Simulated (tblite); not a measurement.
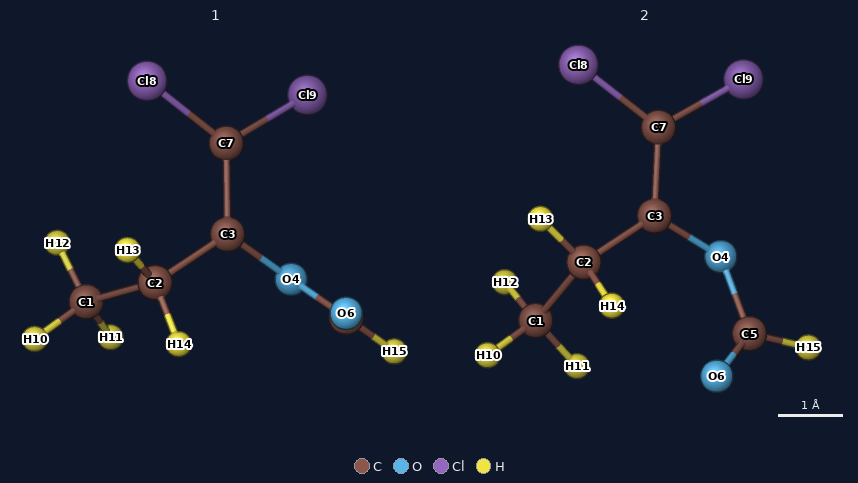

Two geometries of C5H6Cl2O2 (charge +1, multiplicity 2), drawn at one scale. One is the start of a relaxation, the other its converged end. A ball-and-stick model, seen face on.

Level of theory: GFN2-xTB geometry optimisation, gas phase in tblite 0.8.0. 

> Which of the two is the end point?

Structure 2 is the relaxed one. After 156 geometry steps the energy has fallen by 13.0 kcal/mol. The largest move after the best rigid fit is that of O6, 1.52 Å. Largest moves by element: O 1.52 Å, H 0.88 Å, C 0.57 Å, Cl 0.41 Å. Among the contacts that change: C3–C7 1.453 → 1.400 Å, C3–O4 1.395 → 1.346 Å, C5–O6 1.215 → 1.183 Å, C7–Cl8 1.718 → 1.686 Å. Among the angles between lasting bonds that change: C3–O4–C5 112.1° → 123.1°, H13–C2–H14 105.1° → 109.3°, C2–C3–O4 118.5° → 121.7°. Among other motions, groups turn about C3–O4 by about 40°, C2–C3 by about 30°.

The GFN2-xTB geometry optimisation behind this (15 atoms in its input) took 1.4 s of wall time on one thread of Arm Neoverse V1, with a peak memory of 0.18 GiB. The host was shared, so the time is rough.
